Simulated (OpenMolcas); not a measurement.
**NH+ (SMILES [NH+]), step by step**

We compute a series of 9 runs (ROHF/6-311G, CASSCF(5,5)/6-311G, CASPT2(5,5)/6-311G, CASPT2[IPEA 0](5,5)/6-311G, SC-NEVPT2(5,5)/6-311G, PC-NEVPT2(5,5)/6-311G, MC-PDFT[tPBE](5,5)/6-311G, MRCI(5,5)/6-311G, and more) of NH+. 

The calculation is run with OpenMolcas 26.06.

### Step 1. The structure to begin with

The species is NH+ (2 atoms), meant as a doublet with charge +1. SMILES: `[NH+]`. The N1–H2 distance was set to 2.185 Å, away from the relaxed value.

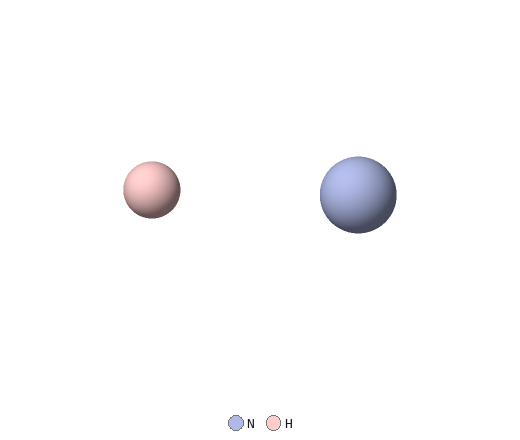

The structure, seen from a chosen angle (nitrogen light blue, hydrogen pink).

### Step 2. A single-point energy at ROHF/6-311G (run 1)

step1.input

```
>>> EXPORT MOLCAS_PRINT=2
&GATEWAY
BasLib = $CurrDir
Coord
2
angstrom
N        0.000000       0.000000      -1.092650
H        0.000000       0.000000       1.092650
Basis = 6-311G
Group = NoSym
&SEWARD
&SCF
UHF
Charge = 1
Spin = 2
PrOrbitals = 1 1
&RASSCF
FileOrb = $Project.UnaOrb
Spin = 2
Nactel = 1 0 0
Inactive = 3
Ras2 = 1
OutOrbitals = Canonical
OrbListing = Nothing
```

The basis set 6-311G is read from a file made from the Basis Set Exchange's data (not shown).

The run is started by

```
$ export MOLCAS_MEM=1860
$ pymolcas step1.input > step1.log
```

What it wrote (excerpt; [...] marks lines left out):

```text
--- Start Module: gateway ---
[...]
--- Stop Module: gateway /rc=_RC_ALL_IS_WELL_ ---
[...]
      Basis functions           16
[...]
--- Start Module: scf ---
[...]
       Convergence after  20 Iterations
[...]
::    Total SCF energy                                -54.3915402345
[...]
      Total spin, S                                     0.8567653792
[...]
--- Stop Module: scf /rc=_RC_ALL_IS_WELL_ ---
--- Start Module: rasscf ---
[...]
      Number of active orbitals                  1
[...]
      Spin quantum number                      0.5
[...]
      Active orbitals                            1
[...]
      Number of CSFs                             1
[...]
      Number of root(s) required                 1
[...]
      Convergence after 10 iterations
[...]
      printout of CI-coefficients larger than  0.05 for root  1
      energy=     -54.333780
      conf/sym  1     Coeff  Weight
             1  u   1.00000 1.00000
      Natural orbitals and occupation numbers for root  1
      sym 1:   1.000000
      ************************************************************************************************************************
      *                                                    Final results                                                     *
[...]
::    RASSCF root number  1 Total energy:    -54.33377953
[...]
      Total electronic charge=    7.000000
      Total            charge=    1.000000
[...]
      Dipole Moment (debye):
      Origin of the operator (angstrom)=    0.0000    0.0000   -0.9459
                   X= -3.1172E-13               Y= -1.0531E-13               Z=  6.1652E+00           Total=  6.1652E+00
      Center of Charge (angstrom)
[...]
--- Stop Module: rasscf /rc=_RC_ALL_IS_WELL_ ---
[...]
```

Wall time 3.3 s (1 thread of Intel Xeon Platinum 8259CL at 2.50GHz (Skylake/Cascade Lake), shared host); peak memory 0.37 GiB.

### Step 3. The energy at CASSCF(5,5)/6-311G (run 2)

step2.input

```
&GATEWAY
  BasLib=$CurrDir
  Coord
  2
  angstrom
  N        0.000000       0.000000      -1.092650
  H        0.000000       0.000000       1.092650
  Basis=6-311G
  Group=NoSym

&SEWARD

&RASSCF
  FileOrb=$CurrDir/step1.RasOrb
  Spin=2
  Nactel=5 0 0
  Inactive=1
  Ras2=5
  OrbListing=Nothing
  OrbAppear=Compact
```

The basis set 6-311G is read from a file made from the Basis Set Exchange's data (not shown).

The run is started by

```
$ export MOLCAS_MEM=1860
$ pymolcas step2.input > step2.log
```

What it wrote (excerpt; [...] marks lines left out):

```text
--- Start Module: gateway ---
[...]
--- Stop Module: gateway /rc=_RC_ALL_IS_WELL_ ---
--- Start Module: seward ---
[...]
      Basis functions           16
--- Stop Module: seward /rc=_RC_ALL_IS_WELL_ ---
--- Start Module: rasscf ---
[...]
      Number of active orbitals                  5
[...]
      Spin quantum number                      0.5
[...]
      Active orbitals                            5
[...]
      Number of CSFs                            75
[...]
      Number of root(s) required                 1
[...]
      Convergence after  8 iterations
[...]
      printout of CI-coefficients larger than  0.05 for root  1
      energy=     -54.425739
      conf/sym  11111     Coeff  Weight
             1  22u00  -0.86973 0.75643
             6  2udu0  -0.24432 0.05969
            16  2uud0  -0.14049 0.01974
            30  20u20  -0.37940 0.14394
            41  02u02  -0.12051 0.01452
            75  00u22  -0.05570 0.00310
      Natural orbitals and occupation numbers for root  1
      sym 1:   1.961045   1.623385   1.000000   0.375425   0.040146
      ************************************************************************************************************************
      *                                                    Final results                                                     *
[...]
::    RASSCF root number  1 Total energy:    -54.42573898
[...]
      Total electronic charge=    7.000000
      Total            charge=    1.000000
[...]
      Dipole Moment (debye):
      Origin of the operator (angstrom)=    0.0000    0.0000   -0.9459
                   X= -6.1833E-14               Y= -1.1629E-13               Z=  1.5077E+00           Total=  1.5077E+00
      Center of Charge (angstrom)
[...]
--- Stop Module: rasscf /rc=_RC_ALL_IS_WELL_ ---
[...]
```

Wall time 2.3 s (1 thread of Intel Xeon Platinum 8259CL at 2.50GHz (Skylake/Cascade Lake), shared host); peak memory 0.37 GiB.

Runs 3 to 8 aren't shown in full; the table further down has their settings and results.

### Step 4. The energy at MRACPF(5,5)/6-311G (run 9)

step9.inp

```
* HN MR-ACPF

&gateway
  baslib = $CurrDir
  coord
  2
  angstrom
  N        0.000000       0.000000      -1.092650
  H        0.000000       0.000000       1.092650
  basis = 6-311G
  group = NoSym

&seward

&rasscf
  fileorb = $CurrDir/step2.RasOrb
  spin = 2
  nactel = 5 0 0
  inactive = 1
  ras2 = 5
  orblisting = Nothing
  orbappear = Compact

&motra
  lumorb
  frozen = 1

&guga
  electrons = 5
  spin = 2
  inactive = 0
  active = 5
  ciall = 1

&mrci
  acpf
```

The basis set 6-311G is read from a file made from the Basis Set Exchange's data (not shown).

The run is started by

```
$ export MOLCAS_MEM=1860
$ pymolcas step9.inp > step9.log
```

What it wrote (excerpt; [...] marks lines left out):

```text
--- Start Module: gateway ---
[...]
--- Stop Module: gateway /rc=_RC_ALL_IS_WELL_ ---
[...]
      Basis functions           16
[...]
      Number of active orbitals                  5
[...]
      Spin quantum number                      0.5
[...]
      Active orbitals                            5
[...]
      Number of CSFs                            75
[...]
      Number of root(s) required                 1
[...]
      Convergence after  4 iterations
[...]
      printout of CI-coefficients larger than  0.05 for root  1
      energy=     -54.425739
      conf/sym  11111     Coeff  Weight
             1  22u00  -0.86973 0.75643
             6  2udu0  -0.24432 0.05969
            16  2uud0  -0.14049 0.01974
            30  20u20  -0.37940 0.14394
            41  02u02  -0.12051 0.01452
            75  00u22  -0.05570 0.00310
      Natural orbitals and occupation numbers for root  1
      sym 1:   1.961045   1.623381   1.000000   0.375428   0.040146
      ************************************************************************************************************************
      *                                                    Final results                                                     *
[...]
::    RASSCF root number  1 Total energy:    -54.42573898
[...]
      Dipole Moment (debye):
      Origin of the operator (angstrom)=    0.0000    0.0000   -0.9459
                   X= -6.0570E-14               Y= -1.2524E-13               Z=  1.5076E+00           Total=  1.5076E+00
      Center of Charge (angstrom)
[...]
      *** WARNING: Default frozen orbitals is overwritten by user input.
      *** Default values:   1
[...]
--- Start Module: guga ---
[...]
--- Stop Module: guga /rc=_RC_ALL_IS_WELL_ ---
--- Start Module: mrci ---
[...]
       USE THE DEFAULT ACPF G-VALUE GFAC=  0.40000000000000002
[...]
    MR ACPF CALCULATION.
[...]
            REFERENCE CI ENERGY:   -54.42573898
[...]
        ACPF CORRELATION ENERGY:    -0.02749948
                    ACPF ENERGY:   -54.45323846
[...]
      Total electronic charge=    7.000000
      Total            charge=    1.000000
[...]
  ACPF State   1     Total energy:    -54.45323846
[...]
--- Stop Module: mrci /rc=_RC_ALL_IS_WELL_ ---
[...]
```

Wall time 2.3 s (1 thread of Intel Xeon Platinum 8259CL at 2.50GHz (Skylake/Cascade Lake), shared host); peak memory 0.37 GiB.

### Step 5. The series

| run | level | active rule | inactive | energy (Eh) | wall time |
| --- | --- | --- | --- | --- | --- |
| 1 | ROHF/6-311G | – | – | -54.333780 | 3.3 s |
| 2 | CASSCF(5,5)/6-311G | full valence | 1 | -54.425739 | 2.3 s |
| 3 | CASPT2(5,5)/6-311G | full valence | 1 | -54.448143 | 2.2 s |
| 4 | CASPT2[IPEA 0](5,5)/6-311G | full valence | 1 | -54.449549 | 2.3 s |
| 5 | SC-NEVPT2(5,5)/6-311G | full valence | 1 | -54.445285 | 2.3 s |
| 6 | PC-NEVPT2(5,5)/6-311G | full valence | 1 | -54.445948 | 2.2 s |
| 7 | MC-PDFT[tPBE](5,5)/6-311G | full valence | 1 | -54.537520 | 2.4 s |
| 8 | MRCI(5,5)/6-311G | full valence | 1 | -54.453031 | 2.3 s |
| 9 | MRACPF(5,5)/6-311G | full valence | 1 | -54.453238 | 2.3 s |

### Step 6. What came out

| quantity | value |
| --- | --- |
| run 9, MRACPF(5,5)/6-311G: total energy | -54.45324 Eh |

**Reading.** Below the ROHF energy at the same shape and in the same basis (6-311G): CASSCF(5,5) -92.0 mEh; CASPT2(5,5) -114.4 mEh; CASPT2[IPEA 0](5,5) -115.8 mEh; SC-NEVPT2(5,5) -111.5 mEh; PC-NEVPT2(5,5) -112.2 mEh; MRCI(5,5) -119.3 mEh. Active-space methods hold only the correlation inside their space unless a perturbation or CI step follows. All runs together took 22 s, the longest 3.3 s.
